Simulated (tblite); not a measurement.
## C$_{4}$H$_{9}$GeO: geometry relaxation (part 1 of 4)

System: C$_{4}$H$_{9}$GeO, multiplicity 2.
Method: GFN2-xTB geometry optimisation, gas phase (tblite 0.8.0).

It belongs to a series of runs on one base structure; here: H removed from Ge.

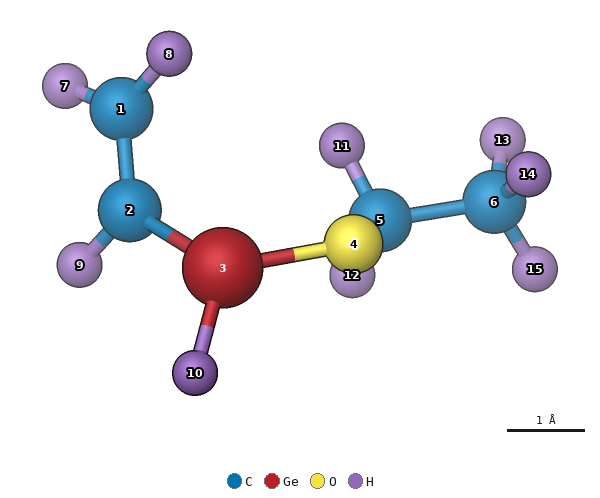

Figure 1. The input geometry (ball-and-stick view, seen at a tilt; atoms are numbered from 1 in the order of the input). Sticks mark near contacts.

The input:
```
{"job": {"kind": "relax", "xc": "GFN2-xTB", "basis": "xTB"}, "charge": 0, "multiplicity": 2}
C      2.255100     1.267200    -0.514300
C      2.184300    -0.071400    -0.457200
Ge     0.949300    -1.083200    -1.452700
O     -0.749000    -0.765700    -1.137500
C     -1.046700    -0.206900     0.109700
C     -2.531500     0.025300     0.301100
H      3.009800     1.727700     0.112200
H      1.585300     1.847100    -1.143800
H      2.886800    -0.635100     0.209000
H      1.331800    -2.528000    -1.748500
H     -0.575500     0.801200     0.093400
H     -0.627900    -0.744800     0.968300
H     -2.636300     0.965200     0.899100
H     -3.029500     0.174800    -0.671500
H     -3.010500    -0.765200     0.904900
```

The first line tells a small driver script what to run in tblite; the rest is the geometry in Å.

Launch command:
```bash
OMP_NUM_THREADS=1 python <driver script> task.json out
```

The program's output:
```
step      E/eV     max force
  0    -518.03253    3.424
  1    -518.34336    2.868
  2    -518.71692    1.856
  3    -518.83532    1.373
  4    -518.89649    0.880
  5    -518.91772    0.419
  6    -518.93549    0.435
  7    -518.95296    0.460
  8    -518.97094    0.372
  9    -518.99113    0.394
 10    -519.00936    0.327
 11    -519.02446    0.335
 12    -519.03833    0.277
 13    -519.05160    0.347
 14    -519.06410    0.342
 15    -519.07650    0.290
 16    -519.08846    0.258
 17    -519.09903    0.317
 18    -519.10720    0.244
 19    -519.11274    0.187
 20    -519.11751    0.197
 21    -519.12338    0.205
 22    -519.13002    0.237
 23    -519.13650    0.173
 24    -519.14236    0.190
 25    -519.14777    0.189
 26    -519.15319    0.209
 27    -519.15794    0.180
 28    -519.16180    0.159
 29    -519.16526    0.149
 30    -519.16914    0.132
 31    -519.17343    0.186
 32    -519.17643    0.122
 33    -519.17796    0.218
 34    -519.17980    0.108
 35    -519.18108    0.077
 36    -519.18249    0.088
 37    -519.18408    0.112
 38    -519.18520    0.096
 39    -519.18602    0.064
 40    -519.18679    0.068
 41    -519.18770    0.069
 42    -519.18856    0.073
 43    -519.18928    0.071
 44    -519.18995    0.067
 45    -519.19081    0.083
 46    -519.19194    0.104
 47    -519.19315    0.112
 48    -519.19434    0.096
 49    -519.19574    0.102
 50    -519.19744    0.103
 51    -519.19919    0.119
 52    -519.20067    0.121
 53    -519.20191    0.106
 54    -519.20330    0.089
 55    -519.20502    0.090
 56    -519.20675    0.083
 57    -519.20830    0.088
 58    -519.20975    0.096
 59    -519.21141    0.101
 60    -519.21328    0.100
 61    -519.21489    0.093
 62    -519.21607    0.097
 63    -519.21687    0.103
 64    -519.21792    0.099
 65    -519.21927    0.087
 66    -519.22268    0.103
 67    -519.22355    0.103
 68    -519.22547    0.090
 69    -519.22653    0.074
 70    -519.22733    0.069
 71    -519.22780    0.059
 72    -519.22825    0.051
 73    -519.22881    0.057
 74    -519.22927    0.051
 75    -519.22975    0.040
 76    -519.23003    0.036
 77    -519.23021    0.031
 78    -519.23040    0.039
 79    -519.23058    0.045
 80    -519.23080    0.050
 81    -519.23107    0.043
 82    -519.23142    0.041
 83    -519.23178    0.037
 84    -519.23200    0.030
 85    -519.23217    0.034
 86    -519.23234    0.032
 87    -519.23255    0.032
 88    -519.23278    0.034
 89    -519.23299    0.030
 90    -519.23315    0.027
 91    -519.23330    0.030
 92    -519.23348    0.030
 93    -519.23371    0.041
 94    -519.23397    0.046
 95    -519.23424    0.044
 96    -519.23454    0.043
 97    -519.23492    0.058
 98    -519.23544    0.068
 99    -519.23612    0.079
100    -519.23689    0.095
101    -519.23770    0.080
102    -519.23858    0.076
103    -519.23972    0.083
104    -519.24098    0.091
105    -519.24196    0.079
106    -519.24263    0.099
107    -519.24309    0.060
108    -519.24345    0.057
109    -519.24403    0.057
110    -519.24589    0.095
111    -519.24813    0.154
112    -519.25066    0.144
113    -519.25250    0.299
114    -519.25227    0.333
115    -519.25772    0.173
116    -519.26044    0.223
117    -519.26324    0.141
118    -519.26601    0.099
119    -519.26632    0.080
120    -519.26661    0.043
121    -519.26676    0.076
122    -519.26713    0.057
123    -519.26753    0.038
124    -519.26775    0.030
125    -519.26791    0.038
126    -519.26811    0.038
127    -519.26835    0.037
128    -519.26862    0.036
129    -519.26884    0.033
130    -519.26898    0.026
131    -519.26906    0.024
132    -519.26915    0.022
133    -519.26924    0.020
134    -519.26930    0.021
135    -519.26936    0.013
136    -519.26939    0.011
137    -519.26941    0.011
138    -519.26944    0.013
139    -519.26947    0.015
140    -519.26952    0.018
141    -519.26960    0.024
142    -519.26973    0.027
143    -519.26993    0.032
144    -519.27024    0.043
145    -519.27066    0.048
146    -519.27114    0.047
147    -519.27157    0.040
148    -519.27185    0.030
149    -519.27193    0.036
150    -519.27203    0.026
151    -519.27206    0.016
152    -519.27210    0.015
153    -519.27212    0.016
154    -519.27218    0.014
155    -519.27228    0.021
156    -519.27246    0.032
157    -519.27284    0.052
158    -519.27355    0.080
159    -519.27439    0.091
160    -519.25961    0.623
161    -519.27514    0.088
162    -519.27547    0.078
163    -519.27604    0.047
164    -519.27636    0.059
165    -519.27660    0.038
166    -519.27676    0.065
167    -519.27686    0.022
168    -519.27692    0.014
169    -519.27696    0.010
170    -519.27697    0.007
```

Trajectory as extended XYZ (Å, eV, eV/Å), 53 of the 171 frames kept, from step=0 to step=170:
```
15
Properties=species:S:1:pos:R:3:forces:R:3 step=0 energy=-518.03253
C     2.2551    1.2672   -0.5143    0.2530  -0.8310   0.3920
C     2.1843   -0.0714   -0.4572    0.9220   0.4400   1.9360
Ge    0.9493   -1.0832   -1.4527   -0.0510   0.3210  -3.4090
O    -0.7490   -0.7657   -1.1375   -0.3930  -0.9250   0.6240
C    -1.0467   -0.2069    0.1097    0.1310   1.4130   0.1860
C    -2.5315    0.0253    0.3011   -0.6500   0.6300   0.6760
H     3.0098    1.7277    0.1122   -0.2200   0.4580  -0.3570
H     1.5853    1.8471   -1.1438    0.3140  -0.0710   0.2970
H     2.8868   -0.6351    0.2090   -0.3780   0.6340  -0.6980
H     1.3318   -2.5280   -1.7485   -0.1220  -0.8970   0.7660
H    -0.5755    0.8012    0.0934   -0.0500  -0.2620   0.3580
H    -0.6279   -0.7448    0.9683   -0.0020  -0.1960  -0.1690
H    -2.6363    0.9652    0.8991   -0.1130  -0.6630  -0.5000
H    -3.0295    0.1748   -0.6715    0.2090  -0.2450   0.5570
H    -3.0105   -0.7652    0.9049    0.1480   0.1940  -0.6600
15
Properties=species:S:1:pos:R:3:forces:R:3 step=3 energy=-518.83532
C     2.2721    1.2388   -0.4863    0.0590   1.0080   0.0790
C     2.1910   -0.0570   -0.3789   -0.5660  -1.0010  -0.7510
Ge    0.9512   -1.0316   -1.6974   -0.1820   0.4240  -0.3300
O    -0.7728   -0.8321   -1.0824    0.3100  -0.2470   0.1220
C    -1.0506   -0.1556    0.1270    0.0990  -0.5910  -0.0740
C    -2.5479    0.0494    0.3241    0.4260  -0.1350  -0.1950
H     3.0005    1.7739    0.0926    0.1280   0.4390   0.1460
H     1.6147    1.8315   -1.1166    0.1450  -0.1480   0.1170
H     2.8943   -0.6176    0.1962    0.1890  -0.2910   0.3010
H     1.3221   -2.6035   -1.6872   -0.1550  -0.2030   0.2840
H    -0.5644    0.8120    0.1182    0.2200   0.3310   0.0490
H    -0.6324   -0.7485    0.9519   -0.0450   0.1590   0.0970
H    -2.6562    0.9515    0.8857   -0.3510   0.5290   0.3690
H    -3.0208    0.1593   -0.6379   -0.1710   0.0330  -0.2450
H    -3.0053   -0.7624    0.8636   -0.1050  -0.3060   0.0310
15
Properties=species:S:1:pos:R:3:forces:R:3 step=7 energy=-518.95296
C     2.2802    1.2423   -0.4640    0.0410   0.4490  -0.0920
C     2.1862   -0.0703   -0.4302    0.2190  -0.0980   0.0220
Ge    0.9293   -0.9978   -1.7595    0.1210  -0.1380  -0.1150
O    -0.7347   -0.8713   -1.0630   -0.0140  -0.0280   0.2490
C    -1.0316   -0.1688    0.1225   -0.1330   0.0920   0.1880
C    -2.5371    0.0544    0.3198    0.0000  -0.0570  -0.0520
H     3.0042    1.8197    0.1072   -0.2060  -0.1370   0.0300
H     1.6286    1.8268   -1.1072    0.1320  -0.0150   0.0820
H     2.8764   -0.6351    0.1952   -0.2460  -0.1120  -0.2040
H     1.2950   -2.6220   -1.6475   -0.1720   0.1490   0.1000
H    -0.5466    0.8167    0.1234    0.0840  -0.0910  -0.0610
H    -0.6313   -0.7363    0.9727   -0.0030   0.0870   0.0380
H    -2.6920    0.9675    0.9015   -0.0090  -0.2140  -0.1040
H    -3.0276    0.1616   -0.6469    0.0770   0.0350   0.0620
H    -3.0032   -0.7795    0.8483    0.1090   0.0790  -0.1420
15
Properties=species:S:1:pos:R:3:forces:R:3 step=10 energy=-519.00936
C     2.2924    1.2606   -0.4557    0.0170  -0.1210  -0.1910
C     2.2229   -0.0552   -0.5001   -0.2360   0.1560   0.0720
Ge    0.9254   -0.9936   -1.7986    0.1370  -0.0900  -0.0250
O    -0.6893   -0.9101   -1.0080   -0.1680  -0.0520   0.2070
C    -1.0231   -0.1676    0.1417    0.0210   0.0280   0.0700
C    -2.5303    0.0536    0.3061    0.0640  -0.0880  -0.0360
H     2.9797    1.8424    0.1408   -0.0310  -0.1240   0.2190
H     1.6523    1.8357   -1.0994   -0.0380   0.2630  -0.1900
H     2.8088   -0.6763    0.1565    0.1820  -0.1680  -0.0580
H     1.2345   -2.6008   -1.5973   -0.0920   0.1270   0.0190
H    -0.5171    0.8000    0.1143    0.0400   0.1660  -0.0030
H    -0.6291   -0.7085    1.0126   -0.0800   0.0670   0.0680
H    -2.7273    0.9435    0.8998    0.1340   0.0010   0.0050
H    -3.0206    0.1733   -0.6544    0.1110   0.0040  -0.1250
H    -2.9836   -0.7891    0.8140   -0.0600  -0.1670  -0.0320
15
Properties=species:S:1:pos:R:3:forces:R:3 step=13 energy=-519.05160
C     2.3023    1.2748   -0.4775   -0.0730  -0.0780   0.0550
C     2.2244   -0.0398   -0.5335   -0.1800  -0.1250   0.0240
Ge    0.9358   -1.0042   -1.8176   -0.2720   0.1790   0.1210
O    -0.6738   -0.9455   -0.9450    0.1940  -0.1200  -0.0830
C    -1.0133   -0.1582    0.1650    0.1030  -0.0180  -0.0850
C    -2.5221    0.0418    0.2931   -0.0290   0.0300   0.0360
H     2.9505    1.8309    0.1922   -0.0680  -0.1400  -0.0020
H     1.6704    1.8771   -1.1179    0.1690   0.0550  -0.0400
H     2.7769   -0.7198    0.1100    0.0880   0.2280  -0.1300
H     1.1782   -2.5650   -1.5605    0.0160  -0.0920   0.0120
H    -0.4940    0.8068    0.1066   -0.1080   0.0660   0.0460
H    -0.6379   -0.6774    1.0550   -0.0160   0.1000   0.1460
H    -2.7310    0.9205    0.8969    0.0540   0.0380   0.0640
H    -2.9953    0.1818   -0.6757    0.1520  -0.0470  -0.0580
H    -2.9755   -0.8160    0.7814   -0.0300  -0.0750  -0.1060
15
Properties=species:S:1:pos:R:3:forces:R:3 step=16 energy=-519.08846
C     2.2962    1.2729   -0.4887   -0.1230   0.0760   0.1220
C     2.1912   -0.0398   -0.5518    0.0610   0.0320  -0.1030
Ge    0.9082   -0.9913   -1.8191   -0.1100  -0.0630  -0.0550
O    -0.6444   -0.9841   -0.9000   -0.0110   0.1230   0.2260
C    -0.9970   -0.1551    0.1759   -0.1340  -0.0210   0.1420
C    -2.5141    0.0333    0.2861    0.0850  -0.0180  -0.0540
H     2.9202    1.7970    0.2306   -0.0050  -0.1200  -0.1150
H     1.7092    1.9174   -1.1391    0.1490  -0.1340   0.1080
H     2.7760   -0.7202    0.0603   -0.0400   0.1820   0.0040
H     1.1410   -2.5510   -1.5347    0.0630  -0.0510  -0.0730
H    -0.4943    0.8237    0.1069   -0.1130  -0.1410  -0.0430
H    -0.6478   -0.6374    1.1025    0.0700   0.1090  -0.0500
H    -2.7218    0.9080    0.9034   -0.0300  -0.1380  -0.0410
H    -2.9519    0.1810   -0.7003    0.0730   0.0200   0.0580
H    -2.9749   -0.8464    0.7404    0.0650   0.1460  -0.1280
15
Properties=species:S:1:pos:R:3:forces:R:3 step=20 energy=-519.11751
C     2.2785    1.2779   -0.4813    0.0460  -0.0410  -0.0690
C     2.1803   -0.0274   -0.6181    0.0250  -0.0150  -0.0210
Ge    0.8616   -0.9925   -1.8415   -0.0300  -0.0470   0.0030
O    -0.6014   -1.0240   -0.7973    0.0180  -0.1120   0.0050
C    -0.9893   -0.1507    0.2162    0.0630   0.0570   0.0160
C    -2.4964    0.0233    0.2668   -0.0790   0.0120   0.0200
H     2.8892    1.7542    0.2730    0.0850  -0.0180   0.0160
H     1.7676    1.9523   -1.1485   -0.1280   0.0760   0.0050
H     2.7439   -0.7112    0.0026   -0.0170  -0.0090   0.0890
H     1.0951   -2.5370   -1.5094    0.1110  -0.0730  -0.1450
H    -0.5000    0.8211    0.0961    0.0170   0.1300  -0.0040
H    -0.6430   -0.5710    1.1675    0.0380   0.0170   0.1170
H    -2.7339    0.8678    0.9051   -0.0990   0.0430   0.0300
H    -2.8940    0.1934   -0.7283    0.0200   0.0800  -0.0640
H    -2.9625   -0.8683    0.6696   -0.0720  -0.1000   0.0040
15
Properties=species:S:1:pos:R:3:forces:R:3 step=23 energy=-519.13650
C     2.2705    1.2766   -0.4872    0.1110   0.0700  -0.1130
C     2.1781   -0.0263   -0.6496   -0.0020  -0.0940   0.1420
Ge    0.8306   -1.0123   -1.8446    0.0360   0.1230   0.1140
O    -0.5909   -1.0469   -0.7378    0.1230  -0.1200  -0.0220
C    -0.9851   -0.1393    0.2466    0.0140  -0.0080  -0.0890
C    -2.4989    0.0193    0.2604    0.0090   0.0260   0.0550
H     2.8995    1.7170    0.2811   -0.0650   0.0130  -0.1150
H     1.7696    1.9738   -1.1453   -0.0340  -0.0140   0.1100
H     2.7350   -0.6907    0.0052   -0.0870  -0.0550  -0.0910
H     1.1161   -2.5526   -1.5488    0.0560  -0.0840  -0.0900
H    -0.5131    0.8394    0.0877    0.0220   0.0000   0.0450
H    -0.6275   -0.5326    1.2099   -0.0940   0.1240   0.0150
H    -2.7577    0.8513    0.9088   -0.1100   0.0140   0.0130
H    -2.8595    0.2172   -0.7490    0.0320  -0.0080   0.1080
H    -2.9711   -0.8858    0.6348   -0.0120   0.0130  -0.0820
15
Properties=species:S:1:pos:R:3:forces:R:3 step=26 energy=-519.15319
C     2.2821    1.2757   -0.5061   -0.0270  -0.0390   0.0570
C     2.1763   -0.0286   -0.6552   -0.1010   0.0700   0.0280
Ge    0.8203   -1.0136   -1.8335    0.0540   0.0010   0.0250
O    -0.5715   -1.0757   -0.6972   -0.0080   0.1190   0.1720
C    -0.9805   -0.1327    0.2575   -0.0580  -0.0350   0.0610
C    -2.5003    0.0206    0.2629    0.0630  -0.0080  -0.0430
H     2.9061    1.7014    0.2701    0.0350   0.0910  -0.0720
H     1.7571    1.9861   -1.1285    0.0260  -0.0560  -0.0080
H     2.7189   -0.6925    0.0039    0.0430  -0.1220  -0.0310
H     1.1430   -2.5753   -1.5947    0.0040   0.0510  -0.0630
H    -0.5166    0.8518    0.0867    0.0020  -0.1350  -0.0350
H    -0.6296   -0.4914    1.2388   -0.0970   0.0860  -0.0600
H    -2.7927    0.8432    0.9137    0.0340  -0.0790  -0.0020
H    -2.8373    0.2353   -0.7493   -0.0330  -0.0110   0.0290
H    -2.9797   -0.8962    0.6035    0.0620   0.0660  -0.0590
15
Properties=species:S:1:pos:R:3:forces:R:3 step=29 energy=-519.16526
C     2.2832    1.2772   -0.5134   -0.0500  -0.0290   0.0770
C     2.1626   -0.0222   -0.6810    0.0030  -0.0290   0.0670
Ge    0.7986   -1.0133   -1.8249   -0.1130  -0.0040  -0.0020
O    -0.5321   -1.1062   -0.6071    0.0300  -0.0240   0.0070
C    -0.9763   -0.1273    0.2866    0.0190   0.0550   0.0120
C    -2.4904    0.0164    0.2512   -0.0630  -0.0070  -0.0480
H     2.8991    1.6859    0.2753    0.1150   0.0930  -0.0200
H     1.7748    2.0068   -1.1242   -0.0280  -0.0460  -0.0620
H     2.6914   -0.7120   -0.0346    0.0460  -0.0310  -0.0080
H     1.1368   -2.5730   -1.6211    0.0120   0.0630  -0.0320
H    -0.5153    0.8455    0.0762    0.0500   0.0480  -0.0390
H    -0.6449   -0.4226    1.2887   -0.0500  -0.0410   0.1030
H    -2.8185    0.8102    0.9182    0.0660  -0.0110   0.0110
H    -2.8013    0.2536   -0.7610   -0.0560   0.0440  -0.0860
H    -2.9720   -0.9108    0.5435    0.0190  -0.0820   0.0210
```

Run time: the GFN2-xTB geometry optimisation behind this (15 atoms in its input) took 1.5 s of wall time on one thread of Arm Neoverse N1, with a peak memory of 0.18 GiB. The host was shared with other jobs.
